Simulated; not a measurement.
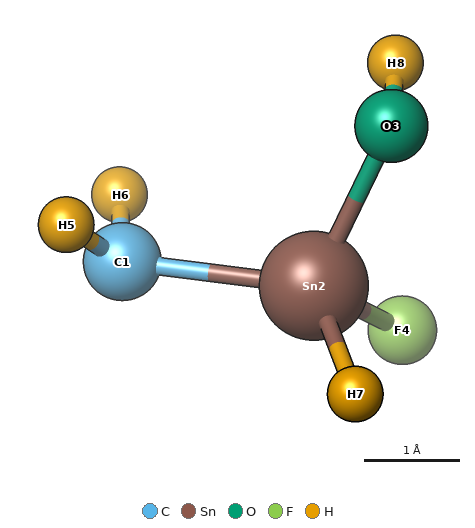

Fig. 1: The input geometry (ball-and-stick view, seen at a tilt; atoms are numbered from 1 in the order of the input). Sticks mark near contacts.

Geometry relaxation, with input and output: CH₄FOSn (part 1 of 2)

CH₄FOSn, multiplicity 2, computed with PBE0/def2-SVP, UKS, core potentials def2-SVP.

Figures and captions count atoms from 1; the log counts them from 0 in places.

What the program printed:
```
The last accepted step is kept in runs//last_step.txt (removed where the run ends without a failure and the disk answers)
Functional definition: PBE0
  name "PBE0"
  parameter a = 0.25
  parameter kappa = 0.804
  parameter beta = 0.06672455060314922
  exchange = (1 - a)*pbe_x(kappa = kappa, mu = beta*pi^2/3) + a*exact_x
  correlation = pbe_c(beta = beta)
1032 factors; integrals over basis functions are off by at most 3.5e-4 eV
mean field evaluation 1: about -11677.8532 eV, gradient 4.5e1 eV
mean field evaluation 2: about -11663.6992 eV, gradient 7.5e1 eV
mean field evaluation 4: about -11685.3859 eV, gradient 3.6e0 eV
mean field evaluation 8: about -11685.4808 eV, gradient 9.1e-2 eV
mean field evaluation 16: about -11685.4810 eV, gradient 8.8e-5 eV
mean field -11685.48096968 eV, -429.4335049321 hartree, gradient 8.9e-5 eV, S^2 0.754451; 0 other end points of the search recorded, 0 dependent functions left out
the calculation of the forces begins
reference -11685.48099870 eV, -429.4335059988 hartree; 25, 24 occupied and 63, 64 virtual orbitals, 1032 factors
relax step   1: F+E_penalty+E_count = -11685.48096968 eV  Δ(F+E_penalty+E_count) = +0.000e0 eV  max|allowed force component| = 1.134e0 eV/Å  Δτ_max = 0.0000 Å  (29 SCF iters, accepted)
these checks for a lower state are left out or cut short: starts, cluster_reference, orbital_swaps, neighbouring_geometries, increment
1032 factors; integrals over basis functions are off by at most 3.4e-4 eV
mean field -11685.62867951 eV, -429.4389331684 hartree, gradient 1.3e-5 eV, S^2 0.755632; 0 other end points of the search recorded, 0 dependent functions left out
[... from here on the field's lines of each further geometry are left out, up to the last ...]
relax step   2: F+E_penalty+E_count = -11685.62867951 eV  Δ(F+E_penalty+E_count) = -1.477e-1 eV  max|allowed force component| = 1.982e0 eV/Å  Δτ_max = 0.1949 Å  (34 SCF iters, accepted)
relax step   3: F+E_penalty+E_count = -11685.75978494 eV  Δ(F+E_penalty+E_count) = -1.311e-1 eV  max|allowed force component| = 6.384e-1 eV/Å  Δτ_max = 0.1036 Å  (34 SCF iters, accepted)
relax step   4: F+E_penalty+E_count = -11685.74252961 eV  Δ(F+E_penalty+E_count) = +1.726e-2 eV  max|allowed force component| = 6.822e-1 eV/Å  Δτ_max = 0.1999 Å  (34 SCF iters, rejected (line search))
relax step   5: F+E_penalty+E_count = -11685.78921371 eV  Δ(F+E_penalty+E_count) = -2.943e-2 eV  max|allowed force component| = 3.095e-1 eV/Å  Δτ_max = 0.0974 Å  (34 SCF iters, accepted)
relax step   6: F+E_penalty+E_count = -11685.79358720 eV  Δ(F+E_penalty+E_count) = -4.373e-3 eV  max|allowed force component| = 4.607e-2 eV/Å  Δτ_max = 0.0551 Å  (33 SCF iters, accepted)
relax step   7: F+E_penalty+E_count = -11685.79468561 eV  Δ(F+E_penalty+E_count) = -1.098e-3 eV  max|allowed force component| = 3.285e-2 eV/Å  Δτ_max = 0.0275 Å  (34 SCF iters, accepted)
relax step   8: F+E_penalty+E_count = -11685.79567458 eV  Δ(F+E_penalty+E_count) = -9.890e-4 eV  max|allowed force component| = 1.676e-1 eV/Å  Δτ_max = 0.0728 Å  (33 SCF iters, accepted)
relax step   9: F+E_penalty+E_count = -11685.79639391 eV  Δ(F+E_penalty+E_count) = -7.193e-4 eV  max|allowed force component| = 6.832e-2 eV/Å  Δτ_max = 0.0115 Å  (28 SCF iters, accepted)
relax step  10: F+E_penalty+E_count = -11685.79710683 eV  Δ(F+E_penalty+E_count) = -7.129e-4 eV  max|allowed force component| = 5.969e-3 eV/Å  Δτ_max = 0.0519 Å  (33 SCF iters, accepted)
relax step  11: F+E_penalty+E_count = -11685.79587756 eV  Δ(F+E_penalty+E_count) = +1.229e-3 eV  max|allowed force component| = 2.390e-1 eV/Å  Δτ_max = 0.1215 Å  (32 SCF iters, rejected (line search))
relax step  12: F+E_penalty+E_count = -11685.79754468 eV  Δ(F+E_penalty+E_count) = -4.378e-4 eV  max|allowed force component| = 1.430e-2 eV/Å  Δτ_max = 0.0526 Å  (33 SCF iters, accepted)
relax step  13: F+E_penalty+E_count = -11685.79697973 eV  Δ(F+E_penalty+E_count) = +5.649e-4 eV  max|allowed force component| = 1.674e-1 eV/Å  Δτ_max = 0.0863 Å  (33 SCF iters, rejected (line search))
relax step  14: F+E_penalty+E_count = -11685.79728919 eV  Δ(F+E_penalty+E_count) = +2.555e-4 eV  max|allowed force component| = 6.110e-2 eV/Å  Δτ_max = 0.0185 Å  (28 SCF iters, rejected (line search))
relax step  15: F+E_penalty+E_count = -11685.79760531 eV  Δ(F+E_penalty+E_count) = -6.063e-5 eV  max|allowed force component| = 9.429e-3 eV/Å  Δτ_max = 0.0090 Å  (27 SCF iters, accepted)
relax step  16: F+E_penalty+E_count = -11685.79779778 eV  Δ(F+E_penalty+E_count) = -1.925e-4 eV  max|allowed force component| = 2.022e-2 eV/Å  Δτ_max = 0.0488 Å  (33 SCF iters, accepted)
relax step  17: F+E_penalty+E_count = -11685.79782913 eV  Δ(F+E_penalty+E_count) = -3.135e-5 eV  max|allowed force component| = 3.677e-2 eV/Å  Δτ_max = 0.0298 Å  (34 SCF iters, accepted)
relax step  18: F+E_penalty+E_count = -11685.79787680 eV  Δ(F+E_penalty+E_count) = -4.767e-5 eV  max|allowed force component| = 1.762e-2 eV/Å  Δτ_max = 0.0019 Å  (27 SCF iters, accepted)
the calculation of the forces begins
reference -11685.79792112 eV, -429.4451526828 hartree; 25, 24 occupied and 63, 64 virtual orbitals, 1032 factors
relax step  19: F+E_penalty+E_count = -11685.79789150 eV  Δ(F+E_penalty+E_count) = -1.470e-5 eV  max|allowed force component| = 3.557e-3 eV/Å  Δτ_max = 0.0058 Å  (26 SCF iters, accepted)
```

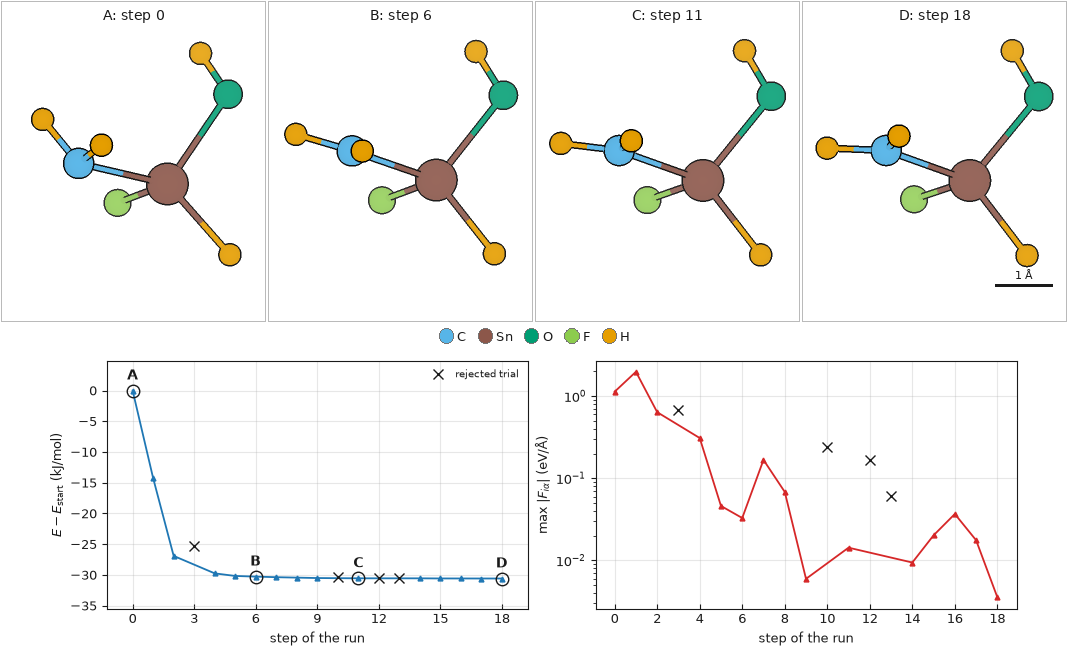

Fig. 2: Frames of the relaxation (ball-and-stick view, seen at a tilt) above the curves, on which the letters mark them (the first geometry is step 0 here and step 1 in the log).

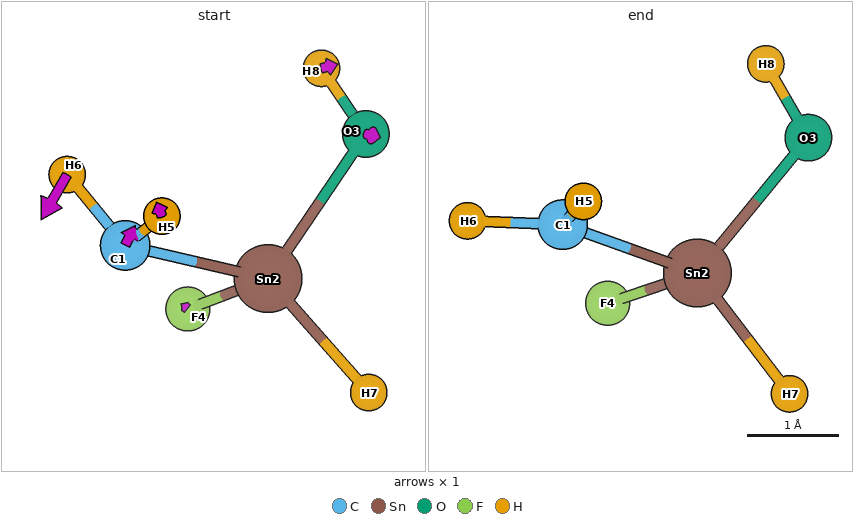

Fig. 3: Before (left) and after (right) the relaxation, at one scale (ball-and-stick view, seen at a tilt). The pink arrows give the displacements, at true length. The largest move after the best rigid fit is that of H6, 0.60 Å. By element the largest moves are H 0.60 Å, C 0.26 Å, O 0.22 Å, F 0.10 Å, Sn 0.08 Å. Among the contacts that change: Sn2–O3 1.954 → 1.976 Å, Sn2–F4 1.928 → 1.943 Å, C1–Sn2 2.120 → 2.105 Å, C1–H5 1.090 → 1.095 Å. Among the angles that change: Sn2–C1–H5 110.0° → 122.7°, Sn2–C1–H6 108.7° → 120.3°, H5–C1–H6 109.5° → 117.1°. The energy falls by 30.6 kJ/mol in 18 geometry steps. Largest force component: 1.1 eV/Å at the start, 0.0036 eV/Å at the end. The line search rejected the trial steps at points 3, 10, 12, 13 (counted from 0) and went back. (Atoms are counted from 1 in the order of the input.)

```
1032 factors; integrals over basis functions are off by at most 3.5e-4 eV
mean field -11685.79789150 eV, -429.4451515944 hartree, gradient 2.0e-5 eV, S^2 0.755119; 1 other end points of the search recorded, 0 dependent functions left out
the calculation of the forces begins
reference -11685.79792112 eV, -429.4451526828 hartree; 25, 24 occupied and 63, 64 virtual orbitals, 1032 factors
Total energy: -11685.79792112 eV, -429.4451526828 hartree
Atom 0 at    -0.095872     1.282089    -0.113694 Å, force    -0.000814    -0.002750    -0.003557 eV/Å
Atom 1 at    -0.204379    -0.793412     0.222555 Å, force     0.000152     0.000159    -0.000310 eV/Å
Atom 2 at     1.527677    -1.560657     0.783440 Å, force     0.001068     0.000998    -0.000643 eV/Å
Atom 3 at    -0.565365    -1.532752    -1.537772 Å, force    -0.000144    -0.000043     0.000043 eV/Å
Atom 4 at     0.100407     2.000909     0.688131 Å, force     0.000488     0.001922     0.000319 eV/Å
Atom 5 at    -0.225982     1.685502    -1.123255 Å, force     0.000115     0.000444     0.003388 eV/Å
Atom 6 at    -1.340835    -1.445981     1.306870 Å, force    -0.000093     0.000149    -0.000203 eV/Å
Atom 7 at     2.254549    -1.285498     0.212425 Å, force    -0.000773    -0.000880     0.000963 eV/Å
Dipole moment:     0.020280     0.591128     0.217508 e Å
```

Trajectory as extended XYZ (Å, eV, eV/Å), 19 frames, from step=1 to step=19:
```
8
Properties=species:S:1:pos:R:3:forces:R:3 step=1 energy=-11685.48097
C    -0.3480    1.3209   -0.1726    1.1335  -0.8000   0.4624
Sn   -0.2712   -0.7574    0.2376   -0.9284   0.1593   0.0411
O     1.5274   -1.3464    0.7250    0.3579  -0.1183   0.2906
F    -0.6132   -1.5960   -1.4646   -0.0271  -0.2164  -0.3696
H    -0.0436    1.8854    0.7085   -0.4247   0.5708   0.2471
H     0.3298    1.5391   -0.9976   -0.2576   0.3952  -0.5989
H    -1.3087   -1.4770    1.3718   -0.0170  -0.0222   0.0892
H     2.1777   -1.2184    0.0306    0.1632   0.0317  -0.1620
8
Properties=species:S:1:pos:R:3:forces:R:3 step=2 energy=-11685.62868
C    -0.1824    1.2383   -0.1114    0.9284   1.9817  -0.2665
Sn   -0.3019   -0.8354    0.2402    0.2991   0.3215  -0.0820
O     1.5329   -1.3764    0.7308    0.0074  -0.2476   0.1384
F    -0.6182   -1.6434   -1.4959   -0.0648  -0.0311   0.0205
H    -0.1001    2.0305    0.7075   -0.3446  -1.1793  -0.7265
H     0.2760    1.6735   -1.0671   -0.7397  -0.8687   0.9886
H    -1.3364   -1.5096    1.4014   -0.0557  -0.0196  -0.0218
H     2.1803   -1.2273    0.0331   -0.0300   0.0430  -0.0507
8
Properties=species:S:1:pos:R:3:forces:R:3 step=3 energy=-11685.75979
C    -0.1532    1.2792   -0.1077    0.2644   0.6384  -0.1100
Sn   -0.2481   -0.7981    0.2412    0.1295   0.1141   0.0120
O     1.5533   -1.4407    0.7449   -0.0375  -0.1150   0.0494
F    -0.6061   -1.6194   -1.4811   -0.0100   0.0188  -0.0273
H    -0.1735    2.0379    0.6996   -0.1117  -0.4100  -0.1784
H     0.1934    1.6920   -1.0770   -0.2246  -0.3210   0.2784
H    -1.3200   -1.4731    1.3754    0.0004   0.0417  -0.0041
H     2.2045   -1.3275    0.0433   -0.0104   0.0330  -0.0199
8
Properties=species:S:1:pos:R:3:forces:R:3 step=4 energy=-11685.74253 accepted=F
C    -0.1055    1.2479   -0.0932    0.1546   0.6622  -0.2455
Sn   -0.1670   -0.7866    0.2218   -0.3356  -0.6091   0.0079
O     1.5659   -1.5746    0.7334    0.6822   0.2726  -0.6536
F    -0.6031   -1.5959   -1.4956    0.0674   0.0619   0.0828
H    -0.2329    1.9537    0.7329   -0.0010   0.0696  -0.0252
H     0.0789    1.6648   -1.0881   -0.0219   0.0979   0.0244
H    -1.3243   -1.2749    1.3494   -0.0919  -0.2151   0.1673
H     2.2382   -1.2842    0.0782   -0.4538  -0.3400   0.6420
8
Properties=species:S:1:pos:R:3:forces:R:3 step=5 energy=-11685.78921
C    -0.1177    1.2856   -0.1061    0.0783   0.3095  -0.1618
Sn   -0.2020   -0.7848    0.2390    0.0209  -0.0876   0.0295
O     1.5616   -1.5245    0.7500   -0.1377  -0.0126   0.0303
F    -0.5870   -1.5839   -1.4903    0.0078   0.0234   0.0086
H    -0.2174    2.0181    0.7054   -0.0126  -0.0927  -0.0362
H     0.1000    1.7057   -1.1013   -0.0714  -0.1583   0.1820
H    -1.3104   -1.4034    1.3728    0.0209   0.0044  -0.0061
H     2.2230   -1.3626    0.0692    0.0937   0.0140  -0.0462
```

The run behind this (8 atoms in its input) took 91 s (wall time) on one thread of Intel Xeon Platinum 8488C (Sapphire Rapids). The command was `dft run in.yaml --threads 1 --pin off --max-ram 3480MiB --events-out events.jsonl --progress --plain --runs-dir runs`. The host was shared with other jobs. The program was a development build.
